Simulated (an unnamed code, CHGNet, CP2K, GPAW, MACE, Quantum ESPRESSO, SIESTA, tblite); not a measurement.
# tblite on twisted 2H-MoSe2/1T-TaS2 bilayer, 21.79° (42 atoms): settings against a plane-wave reference

How near does tblite come to plane waves for twisted 2H-MoSe2/1T-TaS2 bilayer, 21.79° (42 atoms)?

Program: tblite 0.8.0. Level of theory: the method is named at each step. Results are calculated unless marked as measured.

### 1. Starting point

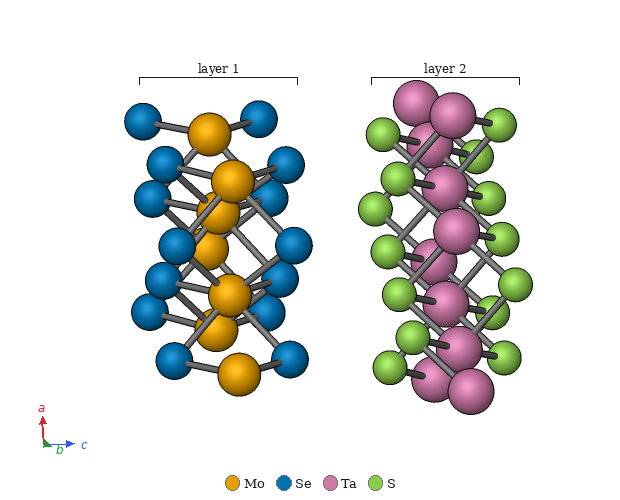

Start, viewed from the side, with the c axis across the page; molybdenum orange, selenium blue, tantalum pink, sulfur green. Some periodic images of atoms are drawn too.

The cell holds 42 atoms: 7 Mo, 14 Se, 7 Ta and 14 S. Cell: a = 8.797 Å, b = 8.797 Å, c = 21.570 Å, α = 90.0°, β = 90.0°, γ = 120.0°. 2H-MoSe2 (a = 3.29 Å) under 1T-TaS2 (a = 3.36 Å), bilayer, commensurate cell of 7 unit cells a layer, twist 21.79 deg, both strained to the mean lattice constant; facing planes 3.17 Å apart; 12 Å of vacuum; layers as built, displaced by a Gaussian of 0.01 Å. Then every atom was moved at random, 0.03 Å r.m.s. a Cartesian component. Regions: layer 1, 21 atoms (7 Mo and 14 Se); layer 2, 21 atoms (7 Ta and 14 S). Vacuum lies along c.

The yardstick, on the same geometry:

```
method                 : Kohn-Sham DFT, PBE, SSSP efficiency 1.3.0 pseudopotentials, plane waves (Quantum ESPRESSO 7.5); sssp-pbe-1.3.0-efficiency, cutoffs 45/360 Ry, Γ point
r.m.s. force component : 0.4471 eV/Å
longest force          : 1.447 eV/Å
time                   : 3.4 min on 4 MPI ranks of Arm Neoverse V2, shared host
CPU time               : 14 min
```

### 2. GFN1-xTB

Method: GFN1-xTB tight binding, diagonalisation.

File run.py:

```python
import numpy as np
from ase.io import read
from tblite.ase import TBLite

atoms = read("structure.xyz")
atoms.calc = TBLite(method="GFN1-xTB", electronic_temperature=580, accuracy=1.0, max_iterations=250, mixer_damping=0.1, verbosity=1)
energy = atoms.get_potential_energy()
forces = atoms.get_forces()
print(f"energy {energy:.6f} eV")
print("forces (eV/A)")
for i, (a, f) in enumerate(zip(atoms, forces)):
    print(f"{i:4d} {a.symbol:2s} {f[0]:10.5f} {f[1]:10.5f} {f[2]:10.5f}")
print("charges (e)")
print(np.array2string(atoms.get_charges(), precision=4, suppress_small=True, max_line_width=110, threshold=100000))
```

File structure.xyz:

```xyz
42
Lattice="8.79710 0.00000 0.00000 -4.39855 7.61851 0.00000 0.00000 0.00000 21.57000" Properties=species:S:1:pos:R:3 pbc="T T T"
Mo 0.63449 1.78144 7.67590
Se 1.88451 0.43288 9.32061
Se 1.94200 0.40523 6.00509
Mo 0.02973 5.03233 7.69747
Se 1.25878 3.68142 9.32989
Se 1.24083 3.63631 6.02709
Mo 3.77602 0.73541 7.70071
Se 0.64175 6.87052 9.36246
Se 0.62886 6.88355 6.04672
Mo 3.20887 4.00558 7.66080
Se 4.44654 2.51723 9.34110
Se 4.42965 2.53445 6.01350
Mo 2.47528 7.28947 7.69510
Se 3.73556 5.87380 9.42264
Se 3.76903 5.87143 5.99797
Mo 6.25447 2.95492 7.69337
Se 7.52513 1.45163 9.32665
Se 7.47278 1.43670 6.03054
Mo -3.10912 6.19621 7.65713
Se -1.85979 4.72165 9.32277
Se -1.88086 4.70390 6.03982
Ta -1.91847 5.41082 14.06062
S -0.62657 6.84592 15.58713
S 0.01399 5.05869 12.50866
Ta 4.38615 7.58484 14.02611
S 1.32801 1.43335 15.60137
S -2.53022 7.28391 12.51729
Ta 0.65349 3.25699 14.05221
S 1.92054 4.76286 15.56750
S 2.50986 2.91096 12.54921
Ta 1.25834 6.51596 14.05738
S 6.85857 0.37453 15.57634
S 3.12126 6.17137 12.53735
Ta 3.14312 1.08975 14.07744
S 4.39059 2.54344 15.56038
S 5.03854 0.69725 12.56517
Ta 3.74906 4.37790 14.09405
S 4.99354 5.83921 15.56383
S 5.63182 4.07773 12.47738
Ta 6.28817 2.19703 14.03409
S -1.27800 3.64630 15.55434
S -0.61496 1.82852 12.53519
```

The run is started by

```sh
$ OMP_NUM_THREADS=1 python run.py > output.txt
```

The program printed:

```text
------------------------------------------------------------
  cycle        total energy    energy error   density error
------------------------------------------------------------
      1     -112.1144956362  -1.1208727E+02   7.7179364E-01
      2      172.4324522441   2.8454695E+02   1.5726704E+00
      3     -111.9682393015  -2.8440069E+02   6.4073002E-01
      4     -129.2281216700  -1.7259882E+01   4.9539455E-01
      5     -129.2314018391  -3.2801692E-03   4.6129452E-01
      6      303.8539043680   4.3308531E+02   1.6922344E+00
      7     -128.3524921893  -4.3220640E+02   2.3902754E-01
      8     -124.9643083482   3.3881838E+00   2.2634271E-01
      9     -129.2965680551  -4.3322597E+00   1.5028525E-01
     10     -129.5097357535  -2.1316770E-01   8.2739759E-02
     11     -129.5815410831  -7.1805330E-02   2.4267389E-02
     12     -129.5985519080  -1.7010825E-02   2.5005581E-02
     13     -129.6072680783  -8.7161703E-03   2.6355193E-02
     14     -129.6149183359  -7.6502576E-03   1.7903706E-02
     15     -129.6175501957  -2.6318597E-03   1.1868119E-02
     16     -129.6183974869  -8.4729124E-04   8.2335565E-03
     17     -129.6188334858  -4.3599889E-04   7.6628518E-03
     18     -129.6190247909  -1.9130513E-04   7.5050271E-03
     19     -129.6200773844  -1.0525934E-03   6.6015726E-03
     20     -129.6207342026  -6.5681818E-04   5.9924144E-03
     21     -129.6213241521  -5.8994953E-04   5.3249822E-03
     22     -129.6215782726  -2.5412053E-04   5.0224507E-03
     23     -129.6217572437  -1.7897102E-04   4.7824418E-03
     24     -129.6224168055  -6.5956189E-04   3.7108086E-03
[...]
28     -129.6233345013   1.8777032E-05   7.2808158E-04
     29     -129.6233611956  -2.6694304E-05   3.9183233E-04
     30     -129.6233662531  -5.0575271E-06   2.5219771E-04
     31     -129.6233716379  -5.3848433E-06   8.5938639E-05
     32     -129.6233710601   5.7788790E-07   1.0400286E-04
     33     -129.6233719519  -8.9184007E-07   5.5616117E-05
     34     -129.6233719663  -1.4450166E-08   4.2863383E-05
     35     -129.6233721457  -1.7938609E-07   1.0280722E-05
------------------------------------------------------------
energy -3527.231617 eV
forces (eV/A)
   0 Mo   -0.28758    0.86683   -0.25889
   1 Se    0.10435   -0.58713    0.99338
   2 Se   -0.18125   -0.20660   -0.50875
   3 Mo   -0.70302    0.98500   -0.33305
   4 Se    0.55245   -0.71578    0.70485
   5 Se    0.43389   -0.31303   -0.48925
   6 Mo    0.21523   -0.01406   -0.19267
   7 Se   -0.24718    0.03283    0.53430
   8 Se   -0.16439   -0.09698   -0.48991
   9 Mo   -0.62312    0.13932    0.53064
  10 Se   -0.39547    0.25555    0.84102
  11 Se   -0.13465   -0.01261   -0.50796
  12 Mo    0.48188   -0.65253    0.11514
  13 Se    0.30293   -0.19969   -0.23105
  14 Se   -0.00283   -0.08488   -0.16314
  15 Mo    0.53371   -0.78066   -0.13021
  16 Se    0.02995    0.32040    0.72372
  17 Se    0.26778    0.35242   -0.41249
  18 Mo   -0.30990    0.25717    0.62747
  19 Se   -0.10475    0.23556    0.89209
  20 Se    0.22631    0.22703   -0.73744
  21 Ta   -0.35967   -0.95084   -0.38351
  22 S     0.08644    0.25602   -0.29202
  23 S    -0.30430    0.27188    0.17790
[...]
34 S     0.11307   -0.07330   -0.12531
  35 S    -0.08807    0.13974   -0.07064
  36 Ta    0.10830    0.20381   -0.60695
  37 S     0.34698    0.12329    0.27893
  38 S     0.04664   -0.25893   -0.09554
  39 Ta    0.19782    0.52881   -0.25655
  40 S     0.10916   -0.16534    0.47549
  41 S    -0.19420    0.07956   -0.08286
charges (e)
[-0.0426  0.0312  0.0178 -0.0261  0.0281  0.0137 -0.0422  0.0268  0.0141 -0.047   0.0267  0.0179 -0.0241
  0.0249  0.0152 -0.0303  0.0271  0.0134 -0.0485  0.0274  0.0151  0.6406 -0.328  -0.3416  0.615  -0.3206
 -0.3379  0.6161 -0.3118 -0.3355  0.7034 -0.3189 -0.3243  0.6975 -0.3175 -0.3492  0.6139 -0.2989 -0.3396
  0.6428 -0.3152 -0.3293]
```

Banners, paths, timers and routine set-up lines are dropped from the logs unmarked, and long logs keep their key lines alone; longer cuts are marked.

Compared with the plane-wave run:

```
r.m.s. force component                  : 0.3842 eV/Å
r.m.s. difference of force components   : 264.6 meV/Å
longest difference of force vectors     : 1042 meV/Å
force difference over r.m.s. force      : 59.19 %
slope of forces against the reference's : 0.6941
correlation of force components         : 0.8077
```

Length of the force difference by element (eV/Å):

| element | atoms | mean | most |
| --- | --- | --- | --- |
| Mo | 7 | 0.20 | 0.31 |
| S | 14 | 0.48 | 0.78 |
| Se | 14 | 0.50 | 1.0 |
| Ta | 7 | 0.28 | 0.51 |

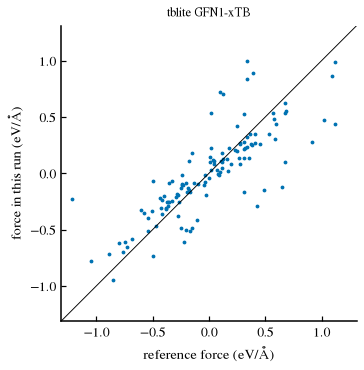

Force components against those of the reference; the line marks equality.

The surroundings of Se20, picked at random, nearest first, numbered as they follow in the input and with coordinates relative to it.

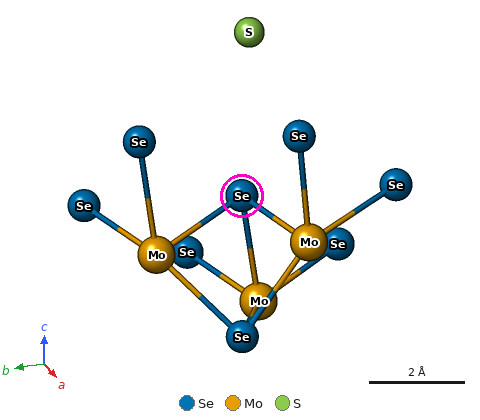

The atoms of the table, within 3.5 Å (arrows a, b, c point along x, y, z); some may hide others; the central atom is ringed.

| atom | x | y | z | distance (Å) | bonds | Mulliken charge (e) | Fx | Fy | Fz (eV/Å) |
| --- | --- | --- | --- | --- | --- | --- | --- | --- | --- |
| Se20 | 0.00 | 0.00 | 0.00 | 0.00 | 3 | 0.03 | -0.10 | 0.24 | 0.89 |
| Mo16 | -0.68 | -1.77 | -1.63 | 2.50 | 6 | -0.03 | 0.53 | -0.78 | -0.13 |
| Mo4 | 1.89 | 0.31 | -1.63 | 2.51 | 6 | -0.03 | -0.70 | 0.98 | -0.33 |
| Mo19 | -1.25 | 1.47 | -1.67 | 2.55 | 6 | -0.05 | -0.31 | 0.26 | 0.63 |
| Se21 | -0.02 | -0.02 | -3.28 | 3.28 | 3 | 0.02 | 0.23 | 0.23 | -0.74 |
| Se5 | 3.12 | -1.04 | 0.01 | 3.29 | 3 | 0.03 | 0.55 | -0.72 | 0.70 |
| Se8 | 2.50 | 2.15 | 0.04 | 3.30 | 3 | 0.03 | -0.25 | 0.03 | 0.53 |
| Se17 | 0.59 | -3.27 | 0.00 | 3.32 | 3 | 0.03 | 0.03 | 0.32 | 0.72 |
| Se11 | -2.49 | -2.20 | 0.02 | 3.33 | 3 | 0.03 | -0.40 | 0.26 | 0.84 |
| Se2 | -0.65 | 3.33 | 0.00 | 3.39 | 3 | 0.03 | 0.10 | -0.59 | 0.99 |
| Se14 | -3.20 | 1.15 | 0.10 | 3.40 | 3 | 0.02 | 0.30 | -0.20 | -0.23 |
| S39 | -1.31 | -0.64 | 3.15 | 3.47 | 3 | -0.34 | 0.05 | -0.26 | -0.10 |

Atoms are counted from 1 here, from 0 in the log.

Forces lie 59 % from the reference's.

### 3. What came out

- force difference from the reference: tblite GFN1-xTB, 59 %

In words: Tight binding differs by 59 % (tblite GFN1-xTB); it is another model, with fitted parameters of its own, and the xTB methods hold dispersion. Periodic xTB results under one method name differ between programs and library versions. The electron count is odd in QE PBE, sssp-1.3.0-efficiency, 45/360 Ry, and they have no spin polarisation, so the unpaired electron is spread evenly over both spins. The reference's PBE has no dispersion term, which matters for the binding between molecules or layers. The electronic-structure runs sample only Γ, in a cell whose shortest periodic width is 8 Å, which is coarse for a cell with partly filled levels. Spin–orbit coupling is left out, which matters for the levels of the heavy elements.

[Also dropped from logs without a mark: logging warnings of Python, and SIESTA's first energy breakdown and zero terms.]

[Logs are printed without paths, hosts, clocks, repeated set-up lines and the standing remarks that a program may print on its own settings, such as how far it seeks lower states.]

[Hosts, paths, dates, database ids (printed as entryN), source tags and the programs' standing remarks are cut or masked in the printed files.]
